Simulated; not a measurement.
Molecular dynamics of BH$_{4}$SCl (part 1 of 4)

The run: molecular dynamics of BH$_{4}$SCl. Method and program: RKS PBE0-D4/def2-SVP.

It belongs to a series of runs on one base structure; here: dynamics from the highest image of the converged band.

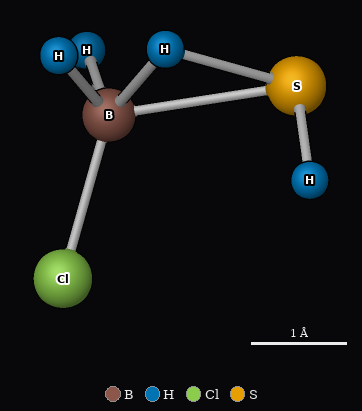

Fig. 1: The structure as given in the input (ball-and-stick view, seen at a tilt).

Input:
```yaml
crystal:
  periodic: [false, false, false]
  atoms:
    - { symbol: B, position_ang: [0.097367, 0.322849, 0.149655] }
    - { symbol: H, position_ang: [-0.071125, -0.394105, 1.211708] }
    - { symbol: Cl, position_ang: [1.513457, -0.290974, -0.758134] }
    - { symbol: H, position_ang: [-0.988793, 0.398575, -0.364236] }
    - { symbol: S, position_ang: [0.385183, 2.158479, 0.969739] }
    - { symbol: H, position_ang: [1.695188, 1.985002, 1.257857] }
    - { symbol: H, position_ang: [0.12872, 0.670876, 1.521711] }
basis:
  gaussian: { orbitals: def2-SVP }
hamiltonian:
  xc: pbe0
  dispersion: d4
md:
  timestep: 0.5
  n_steps: 200
  ensemble: nve
  temperature: 300.0
  initial_velocities: maxwell_boltzmann
  seed: 10822
```

Launch command:
```bash
dft run input.yaml --threads 1 --pin off --max-ram 2048MiB --backend cpu --events-out ev --progress --plain --runs-dir out
```

What the program printed:
```
Engine: dft, x86_64-unknown-linux-gnu
Functional definition: PBE0
  parameter a = 0.25
  parameter kappa = 0.804
  parameter beta = 0.06672455060314922
  exchange = (1 - a)*pbe_x(kappa = kappa, mu = beta*pi^2/3) + a*exact_x
  correlation = pbe_c(beta = beta)
731 factors; integrals over basis functions are off by at most 4.7e-4 eV
mean field evaluation 1: about -24081.6680 eV, gradient 1.6e1 eV
mean field evaluation 2: about -24081.6705 eV, gradient 1.7e1 eV
mean field evaluation 4: about -24082.5703 eV, gradient 5.5e-1 eV
mean field evaluation 8: about -24082.6000 eV, gradient 2.5e-2 eV
mean field -24082.59997663 eV, -885.0192253685 hartree, gradient 8.0e-5 eV, S^2 0.000000; 0 other end points of the search recorded, 0 dependent functions left out
the calculation of the forces begins
reference -24082.59999680 eV, -885.0192261098 hartree; 21, 21 occupied and 49, 49 virtual orbitals, 731 factors
md step     0: t =     0.00 fs  T =   300.0 K  F+E_penalty+E_count = -24082.71603277 eV  E_kin = 0.193890 eV  conserved = -24082.52214277 eV  (24 SCF iters)
these checks for a lower state are left out or cut short: starts, cluster_reference, orbital_swaps, neighbouring_geometries, increment
731 factors; integrals over basis functions are off by at most 4.7e-4 eV
mean field evaluation 16: about -24082.5682 eV, gradient 7.6e-1 eV
mean field -24082.59874951 eV, -885.0191802729 hartree, gradient 7.3e-6 eV, S^2 0.000000; 0 other end points of the search recorded, 0 dependent functions left out
the calculation of the forces begins
reference -24082.59876966 eV, -885.0191810134 hartree; 21, 21 occupied and 49, 49 virtual orbitals, 731 factors
md step     1: t =     0.50 fs  T =   298.1 K  F+E_penalty+E_count = -24082.71480483 eV  E_kin = 0.192666 eV  conserved = -24082.52213872 eV  (30 SCF iters, 3 dispersion substeps)
[... from here on the SCF iterations and repeated set-up lines of each step are left out, up to the last step ...]
md step     2: t =     1.00 fs  T =   292.6 K  F+E_penalty+E_count = -24082.71124836 eV  E_kin = 0.189122 eV  conserved = -24082.52212627 eV  (30 SCF iters, 3 dispersion substeps)
md step     3: t =     1.50 fs  T =   283.9 K  F+E_penalty+E_count = -24082.70556569 eV  E_kin = 0.183458 eV  conserved = -24082.52210722 eV  (30 SCF iters, 3 dispersion substeps)
md step     4: t =     2.00 fs  T =   272.3 K  F+E_penalty+E_count = -24082.69806643 eV  E_kin = 0.175983 eV  conserved = -24082.52208392 eV  (30 SCF iters, 3 dispersion substeps)
md step     5: t =     2.50 fs  T =   258.5 K  F+E_penalty+E_count = -24082.68913104 eV  E_kin = 0.167072 eV  conserved = -24082.52205875 eV  (30 SCF iters, 3 dispersion substeps)
md step     6: t =     3.00 fs  T =   243.1 K  F+E_penalty+E_count = -24082.67917348 eV  E_kin = 0.157140 eV  conserved = -24082.52203369 eV  (30 SCF iters, 3 dispersion substeps)
md step     7: t =     3.50 fs  T =   226.8 K  F+E_penalty+E_count = -24082.66860977 eV  E_kin = 0.146600 eV  conserved = -24082.52200981 eV  (30 SCF iters, 3 dispersion substeps)
md step     8: t =     4.00 fs  T =   210.2 K  F+E_penalty+E_count = -24082.65783867 eV  E_kin = 0.135851 eV  conserved = -24082.52198760 eV  (30 SCF iters, 3 dispersion substeps)
md step     9: t =     4.50 fs  T =   193.8 K  F+E_penalty+E_count = -24082.64723454 eV  E_kin = 0.125268 eV  conserved = -24082.52196671 eV  (30 SCF iters, 3 dispersion substeps)
md step    10: t =     5.00 fs  T =   178.3 K  F+E_penalty+E_count = -24082.63715214 eV  E_kin = 0.115206 eV  conserved = -24082.52194638 eV  (30 SCF iters, 3 dispersion substeps)
md step    11: t =     5.50 fs  T =   164.0 K  F+E_penalty+E_count = -24082.62793750 eV  E_kin = 0.106011 eV  conserved = -24082.52192611 eV  (31 SCF iters, 3 dispersion substeps)
md step    12: t =     6.00 fs  T =   151.7 K  F+E_penalty+E_count = -24082.61993758 eV  E_kin = 0.098032 eV  conserved = -24082.52190513 eV  (31 SCF iters, 3 dispersion substeps)
md step    13: t =     6.50 fs  T =   141.8 K  F+E_penalty+E_count = -24082.61350588 eV  E_kin = 0.091622 eV  conserved = -24082.52188387 eV  (31 SCF iters, 3 dispersion substeps)
md step    14: t =     7.00 fs  T =   134.8 K  F+E_penalty+E_count = -24082.60899671 eV  E_kin = 0.087133 eV  conserved = -24082.52186351 eV  (31 SCF iters, 3 dispersion substeps)
md step    15: t =     7.50 fs  T =   131.4 K  F+E_penalty+E_count = -24082.60674916 eV  E_kin = 0.084904 eV  conserved = -24082.52184556 eV  (30 SCF iters, 3 dispersion substeps)
md step    16: t =     8.00 fs  T =   131.9 K  F+E_penalty+E_count = -24082.60706315 eV  E_kin = 0.085231 eV  conserved = -24082.52183171 eV  (26 SCF iters, 3 dispersion substeps)
md step    17: t =     8.50 fs  T =   136.7 K  F+E_penalty+E_count = -24082.61017199 eV  E_kin = 0.088348 eV  conserved = -24082.52182363 eV  (30 SCF iters, 3 dispersion substeps)
md step    18: t =     9.00 fs  T =   146.1 K  F+E_penalty+E_count = -24082.61621667 eV  E_kin = 0.094394 eV  conserved = -24082.52182259 eV  (30 SCF iters, 3 dispersion substeps)
md step    19: t =     9.50 fs  T =   160.0 K  F+E_penalty+E_count = -24082.62522758 eV  E_kin = 0.103398 eV  conserved = -24082.52182909 eV  (30 SCF iters, 3 dispersion substeps)
md step    20: t =    10.00 fs  T =   178.4 K  F+E_penalty+E_count = -24082.63711779 eV  E_kin = 0.115275 eV  conserved = -24082.52184281 eV  (30 SCF iters, 3 dispersion substeps)
md step    21: t =    10.50 fs  T =   200.9 K  F+E_penalty+E_count = -24082.65168768 eV  E_kin = 0.129825 eV  conserved = -24082.52186265 eV  (30 SCF iters, 3 dispersion substeps)
md step    22: t =    11.00 fs  T =   227.1 K  F+E_penalty+E_count = -24082.66863590 eV  E_kin = 0.146749 eV  conserved = -24082.52188696 eV  (30 SCF iters, 3 dispersion substeps)
md step    23: t =    11.50 fs  T =   256.3 K  F+E_penalty+E_count = -24082.68757090 eV  E_kin = 0.165657 eV  conserved = -24082.52191349 eV  (30 SCF iters, 3 dispersion substeps)
md step    24: t =    12.00 fs  T =   287.9 K  F+E_penalty+E_count = -24082.70803428 eV  E_kin = 0.186094 eV  conserved = -24082.52193993 eV  (30 SCF iters, 3 dispersion substeps)
md step    25: t =    12.50 fs  T =   321.2 K  F+E_penalty+E_count = -24082.72955456 eV  E_kin = 0.207591 eV  conserved = -24082.52196379 eV  (30 SCF iters, 3 dispersion substeps)
md step    26: t =    13.00 fs  T =   355.5 K  F+E_penalty+E_count = -24082.75171624 eV  E_kin = 0.229733 eV  conserved = -24082.52198349 eV  (30 SCF iters, 3 dispersion substeps)
md step    27: t =    13.50 fs  T =   390.2 K  F+E_penalty+E_count = -24082.77419820 eV  E_kin = 0.252200 eV  conserved = -24082.52199807 eV  (30 SCF iters, 3 dispersion substeps)
md step    28: t =    14.00 fs  T =   425.1 K  F+E_penalty+E_count = -24082.79677711 eV  E_kin = 0.274769 eV  conserved = -24082.52200782 eV  (30 SCF iters, 3 dispersion substeps)
md step    29: t =    14.50 fs  T =   460.0 K  F+E_penalty+E_count = -24082.81931472 eV  E_kin = 0.297301 eV  conserved = -24082.52201340 eV  (30 SCF iters, 3 dispersion substeps)
md step    30: t =    15.00 fs  T =   494.7 K  F+E_penalty+E_count = -24082.84174317 eV  E_kin = 0.319727 eV  conserved = -24082.52201597 eV  (30 SCF iters, 3 dispersion substeps)
md step    31: t =    15.50 fs  T =   529.2 K  F+E_penalty+E_count = -24082.86404726 eV  E_kin = 0.342030 eV  conserved = -24082.52201687 eV  (30 SCF iters, 3 dispersion substeps)
md step    32: t =    16.00 fs  T =   563.6 K  F+E_penalty+E_count = -24082.88624580 eV  E_kin = 0.364228 eV  conserved = -24082.52201737 eV  (30 SCF iters, 3 dispersion substeps)
md step    33: t =    16.50 fs  T =   597.8 K  F+E_penalty+E_count = -24082.90837435 eV  E_kin = 0.386357 eV  conserved = -24082.52201785 eV  (30 SCF iters, 3 dispersion substeps)
md step    34: t =    17.00 fs  T =   632.0 K  F+E_penalty+E_count = -24082.93047506 eV  E_kin = 0.408457 eV  conserved = -24082.52201852 eV  (24 SCF iters, 3 dispersion substeps)
md step    35: t =    17.50 fs  T =   666.2 K  F+E_penalty+E_count = -24082.95259233 eV  E_kin = 0.430573 eV  conserved = -24082.52201907 eV  (28 SCF iters, 3 dispersion substeps)
md step    36: t =    18.00 fs  T =   700.5 K  F+E_penalty+E_count = -24082.97477536 eV  E_kin = 0.452756 eV  conserved = -24082.52201900 eV  (28 SCF iters, 3 dispersion substeps)
md step    37: t =    18.50 fs  T =   735.1 K  F+E_penalty+E_count = -24082.99708242 eV  E_kin = 0.475064 eV  conserved = -24082.52201805 eV  (28 SCF iters, 3 dispersion substeps)
md step    38: t =    19.00 fs  T =   769.9 K  F+E_penalty+E_count = -24083.01958147 eV  E_kin = 0.497565 eV  conserved = -24082.52201689 eV  (27 SCF iters, 3 dispersion substeps)
md step    39: t =    19.50 fs  T =   805.1 K  F+E_penalty+E_count = -24083.04234089 eV  E_kin = 0.520324 eV  conserved = -24082.52201676 eV  (26 SCF iters, 3 dispersion substeps)
md step    40: t =    20.00 fs  T =   840.8 K  F+E_penalty+E_count = -24083.06541002 eV  E_kin = 0.543390 eV  conserved = -24082.52201967 eV  (27 SCF iters, 3 dispersion substeps)
md step    41: t =    20.50 fs  T =   876.9 K  F+E_penalty+E_count = -24083.08878993 eV  E_kin = 0.566762 eV  conserved = -24082.52202815 eV  (27 SCF iters, 3 dispersion substeps)
md step    42: t =    21.00 fs  T =   913.4 K  F+E_penalty+E_count = -24083.11239923 eV  E_kin = 0.590355 eV  conserved = -24082.52204451 eV  (27 SCF iters, 3 dispersion substeps)
md step    43: t =    21.50 fs  T =   950.0 K  F+E_penalty+E_count = -24083.13604366 eV  E_kin = 0.613973 eV  conserved = -24082.52207053 eV  (27 SCF iters, 3 dispersion substeps)
md step    44: t =    22.00 fs  T =   986.1 K  F+E_penalty+E_count = -24083.15939973 eV  E_kin = 0.637294 eV  conserved = -24082.52210575 eV  (27 SCF iters, 3 dispersion substeps)
md step    45: t =    22.50 fs  T =  1021.0 K  F+E_penalty+E_count = -24083.18202673 eV  E_kin = 0.659879 eV  conserved = -24082.52214732 eV  (27 SCF iters, 3 dispersion substeps)
md step    46: t =    23.00 fs  T =  1054.0 K  F+E_penalty+E_count = -24083.20340723 eV  E_kin = 0.681215 eV  conserved = -24082.52219220 eV  (27 SCF iters, 3 dispersion substeps)
md step    47: t =    23.50 fs  T =  1084.3 K  F+E_penalty+E_count = -24083.22299731 eV  E_kin = 0.700760 eV  conserved = -24082.52223690 eV  (27 SCF iters, 3 dispersion substeps)
md step    48: t =    24.00 fs  T =  1110.9 K  F+E_penalty+E_count = -24083.24027965 eV  E_kin = 0.718002 eV  conserved = -24082.52227741 eV  (27 SCF iters, 3 dispersion substeps)
md step    49: t =    24.50 fs  T =  1133.4 K  F+E_penalty+E_count = -24083.25481815 eV  E_kin = 0.732508 eV  conserved = -24082.52230980 eV  (27 SCF iters, 3 dispersion substeps)
md step    50: t =    25.00 fs  T =  1151.1 K  F+E_penalty+E_count = -24083.26630283 eV  E_kin = 0.743970 eV  conserved = -24082.52233283 eV  (27 SCF iters, 3 dispersion substeps)
md step    51: t =    25.50 fs  T =  1163.9 K  F+E_penalty+E_count = -24083.27456315 eV  E_kin = 0.752216 eV  conserved = -24082.52234674 eV  (27 SCF iters, 3 dispersion substeps)
md step    52: t =    26.00 fs  T =  1171.6 K  F+E_penalty+E_count = -24083.27955934 eV  E_kin = 0.757208 eV  conserved = -24082.52235151 eV  (23 SCF iters, 3 dispersion substeps)
md step    53: t =    26.50 fs  T =  1174.4 K  F+E_penalty+E_count = -24083.28136739 eV  E_kin = 0.759019 eV  conserved = -24082.52234847 eV  (27 SCF iters, 3 dispersion substeps)
md step    54: t =    27.00 fs  T =  1172.5 K  F+E_penalty+E_count = -24083.28015067 eV  E_kin = 0.757811 eV  conserved = -24082.52233984 eV  (27 SCF iters, 3 dispersion substeps)
md step    55: t =    27.50 fs  T =  1166.3 K  F+E_penalty+E_count = -24083.27612222 eV  E_kin = 0.753795 eV  conserved = -24082.52232762 eV  (27 SCF iters, 3 dispersion substeps)
md step    56: t =    28.00 fs  T =  1156.1 K  F+E_penalty+E_count = -24083.26951170 eV  E_kin = 0.747199 eV  conserved = -24082.52231303 eV  (27 SCF iters, 3 dispersion substeps)
md step    57: t =    28.50 fs  T =  1142.3 K  F+E_penalty+E_count = -24083.26054407 eV  E_kin = 0.738247 eV  conserved = -24082.52229674 eV  (27 SCF iters, 3 dispersion substeps)
md step    58: t =    29.00 fs  T =  1125.1 K  F+E_penalty+E_count = -24083.24942879 eV  E_kin = 0.727150 eV  conserved = -24082.52227896 eV  (28 SCF iters, 3 dispersion substeps)
md step    59: t =    29.50 fs  T =  1104.9 K  F+E_penalty+E_count = -24083.23636056 eV  E_kin = 0.714102 eV  conserved = -24082.52225896 eV  (28 SCF iters, 3 dispersion substeps)
md step    60: t =    30.00 fs  T =  1082.0 K  F+E_penalty+E_count = -24083.22153391 eV  E_kin = 0.699298 eV  conserved = -24082.52223547 eV  (28 SCF iters, 3 dispersion substeps)
md step    61: t =    30.50 fs  T =  1056.7 K  F+E_penalty+E_count = -24083.20516747 eV  E_kin = 0.682960 eV  conserved = -24082.52220718 eV  (28 SCF iters, 3 dispersion substeps)
md step    62: t =    31.00 fs  T =  1029.5 K  F+E_penalty+E_count = -24083.18753075 eV  E_kin = 0.665358 eV  conserved = -24082.52217313 eV  (28 SCF iters, 3 dispersion substeps)
md step    63: t =    31.50 fs  T =  1000.8 K  F+E_penalty+E_count = -24083.16896754 eV  E_kin = 0.646835 eV  conserved = -24082.52213269 eV  (28 SCF iters, 3 dispersion substeps)
md step    64: t =    32.00 fs  T =   971.4 K  F+E_penalty+E_count = -24083.14991251 eV  E_kin = 0.627826 eV  conserved = -24082.52208630 eV  (28 SCF iters, 3 dispersion substeps)
md step    65: t =    32.50 fs  T =   942.1 K  F+E_penalty+E_count = -24083.13089090 eV  E_kin = 0.608855 eV  conserved = -24082.52203599 eV  (28 SCF iters, 3 dispersion substeps)
md step    66: t =    33.00 fs  T =   913.7 K  F+E_penalty+E_count = -24083.11249476 eV  E_kin = 0.590509 eV  conserved = -24082.52198555 eV  (27 SCF iters, 3 dispersion substeps)
md step    67: t =    33.50 fs  T =   887.2 K  F+E_penalty+E_count = -24083.09533551 eV  E_kin = 0.573396 eV  conserved = -24082.52193931 eV  (28 SCF iters, 3 dispersion substeps)
md step    68: t =    34.00 fs  T =   863.5 K  F+E_penalty+E_count = -24083.07998265 eV  E_kin = 0.558081 eV  conserved = -24082.52190199 eV  (28 SCF iters, 3 dispersion substeps)
md step    69: t =    34.50 fs  T =   843.3 K  F+E_penalty+E_count = -24083.06689602 eV  E_kin = 0.545019 eV  conserved = -24082.52187745 eV  (26 SCF iters, 3 dispersion substeps)
md step    70: t =    35.00 fs  T =   827.0 K  F+E_penalty+E_count = -24083.05636612 eV  E_kin = 0.534497 eV  conserved = -24082.52186876 eV  (28 SCF iters, 3 dispersion substeps)
md step    71: t =    35.50 fs  T =   814.8 K  F+E_penalty+E_count = -24083.04847330 eV  E_kin = 0.526597 eV  conserved = -24082.52187628 eV  (28 SCF iters, 3 dispersion substeps)
md step    72: t =    36.00 fs  T =   806.4 K  F+E_penalty+E_count = -24083.04308083 eV  E_kin = 0.521183 eV  conserved = -24082.52189781 eV  (28 SCF iters, 3 dispersion substeps)
md step    73: t =    36.50 fs  T =   801.4 K  F+E_penalty+E_count = -24083.03986236 eV  E_kin = 0.517933 eV  conserved = -24082.52192966 eV  (27 SCF iters, 3 dispersion substeps)
md step    74: t =    37.00 fs  T =   799.0 K  F+E_penalty+E_count = -24083.03835449 eV  E_kin = 0.516388 eV  conserved = -24082.52196688 eV  (28 SCF iters, 3 dispersion substeps)
md step    75: t =    37.50 fs  T =   798.4 K  F+E_penalty+E_count = -24083.03802347 eV  E_kin = 0.516018 eV  conserved = -24082.52200505 eV  (28 SCF iters, 3 dispersion substeps)
md step    76: t =    38.00 fs  T =   798.8 K  F+E_penalty+E_count = -24083.03832848 eV  E_kin = 0.516288 eV  conserved = -24082.52204054 eV  (28 SCF iters, 3 dispersion substeps)
md step    77: t =    38.50 fs  T =   799.5 K  F+E_penalty+E_count = -24083.03877147 eV  E_kin = 0.516700 eV  conserved = -24082.52207126 eV  (28 SCF iters, 3 dispersion substeps)
md step    78: t =    39.00 fs  T =   799.7 K  F+E_penalty+E_count = -24083.03892507 eV  E_kin = 0.516829 eV  conserved = -24082.52209651 eV  (28 SCF iters, 3 dispersion substeps)
md step    79: t =    39.50 fs  T =   798.9 K  F+E_penalty+E_count = -24083.03843934 eV  E_kin = 0.516323 eV  conserved = -24082.52211676 eV  (28 SCF iters, 3 dispersion substeps)
md step    80: t =    40.00 fs  T =   796.7 K  F+E_penalty+E_count = -24083.03703159 eV  E_kin = 0.514898 eV  conserved = -24082.52213312 eV  (28 SCF iters, 3 dispersion substeps)
md step    81: t =    40.50 fs  T =   792.7 K  F+E_penalty+E_count = -24083.03446745 eV  E_kin = 0.512321 eV  conserved = -24082.52214672 eV  (28 SCF iters, 3 dispersion substeps)
md step    82: t =    41.00 fs  T =   786.6 K  F+E_penalty+E_count = -24083.03054202 eV  E_kin = 0.508383 eV  conserved = -24082.52215852 eV  (28 SCF iters, 3 dispersion substeps)
md step    83: t =    41.50 fs  T =   778.1 K  F+E_penalty+E_count = -24083.02506733 eV  E_kin = 0.502899 eV  conserved = -24082.52216832 eV  (28 SCF iters, 3 dispersion substeps)
md step    84: t =    42.00 fs  T =   767.0 K  F+E_penalty+E_count = -24083.01787383 eV  E_kin = 0.495699 eV  conserved = -24082.52217529 eV  (28 SCF iters, 3 dispersion substeps)
md step    85: t =    42.50 fs  T =   753.0 K  F+E_penalty+E_count = -24083.00882547 eV  E_kin = 0.486648 eV  conserved = -24082.52217780 eV  (27 SCF iters, 3 dispersion substeps)
md step    86: t =    43.00 fs  T =   736.0 K  F+E_penalty+E_count = -24082.99784783 eV  E_kin = 0.475674 eV  conserved = -24082.52217367 eV  (28 SCF iters, 3 dispersion substeps)
md step    87: t =    43.50 fs  T =   716.1 K  F+E_penalty+E_count = -24082.98496411 eV  E_kin = 0.462803 eV  conserved = -24082.52216078 eV  (28 SCF iters, 3 dispersion substeps)
md step    88: t =    44.00 fs  T =   693.5 K  F+E_penalty+E_count = -24082.97033110 eV  E_kin = 0.448194 eV  conserved = -24082.52213759 eV  (25 SCF iters, 3 dispersion substeps)
md step    89: t =    44.50 fs  T =   668.7 K  F+E_penalty+E_count = -24082.95426578 eV  E_kin = 0.432162 eV  conserved = -24082.52210374 eV  (28 SCF iters, 3 dispersion substeps)
md step    90: t =    45.00 fs  T =   642.4 K  F+E_penalty+E_count = -24082.93725316 eV  E_kin = 0.415193 eV  conserved = -24082.52206054 eV  (28 SCF iters, 3 dispersion substeps)
md step    91: t =    45.50 fs  T =   615.7 K  F+E_penalty+E_count = -24082.91992802 eV  E_kin = 0.397917 eV  conserved = -24082.52201106 eV  (28 SCF iters, 3 dispersion substeps)
md step    92: t =    46.00 fs  T =   589.6 K  F+E_penalty+E_count = -24082.90302831 eV  E_kin = 0.381068 eV  conserved = -24082.52195988 eV  (28 SCF iters, 3 dispersion substeps)
md step    93: t =    46.50 fs  T =   565.4 K  F+E_penalty+E_count = -24082.88732462 eV  E_kin = 0.365412 eV  conserved = -24082.52191259 eV  (28 SCF iters, 3 dispersion substeps)
md step    94: t =    47.00 fs  T =   544.1 K  F+E_penalty+E_count = -24082.87353664 eV  E_kin = 0.351662 eV  conserved = -24082.52187442 eV  (28 SCF iters, 3 dispersion substeps)
md step    95: t =    47.50 fs  T =   526.7 K  F+E_penalty+E_count = -24082.86225349 eV  E_kin = 0.340405 eV  conserved = -24082.52184877 eV  (28 SCF iters, 3 dispersion substeps)
md step    96: t =    48.00 fs  T =   513.8 K  F+E_penalty+E_count = -24082.85387618 eV  E_kin = 0.332039 eV  conserved = -24082.52183736 eV  (28 SCF iters, 3 dispersion substeps)
md step    97: t =    48.50 fs  T =   505.6 K  F+E_penalty+E_count = -24082.84859158 eV  E_kin = 0.326752 eV  conserved = -24082.52183961 eV  (28 SCF iters, 3 dispersion substeps)
md step    98: t =    49.00 fs  T =   502.1 K  F+E_penalty+E_count = -24082.84638166 eV  E_kin = 0.324529 eV  conserved = -24082.52185242 eV  (28 SCF iters, 3 dispersion substeps)
md step    99: t =    49.50 fs  T =   503.2 K  F+E_penalty+E_count = -24082.84706370 eV  E_kin = 0.325191 eV  conserved = -24082.52187267 eV  (28 SCF iters, 3 dispersion substeps)
md step   100: t =    50.00 fs  T =   508.2 K  F+E_penalty+E_count = -24082.85034249 eV  E_kin = 0.328446 eV  conserved = -24082.52189676 eV  (28 SCF iters, 3 dispersion substeps)
md step   101: t =    50.50 fs  T =   516.7 K  F+E_penalty+E_count = -24082.85586415 eV  E_kin = 0.333942 eV  conserved = -24082.52192190 eV  (28 SCF iters, 3 dispersion substeps)
md step   102: t =    51.00 fs  T =   528.1 K  F+E_penalty+E_count = -24082.86325729 eV  E_kin = 0.341311 eV  conserved = -24082.52194675 eV  (28 SCF iters, 3 dispersion substeps)
```

Run time: the PBE0-D4/def2-SVP dynamics run behind this (7 atoms in its input) needed 5.3 min of wall time on one thread of Intel Xeon Platinum 8488C (Sapphire Rapids), with a peak memory of 0.15 GiB. The host was shared with other jobs. The program was a development build.
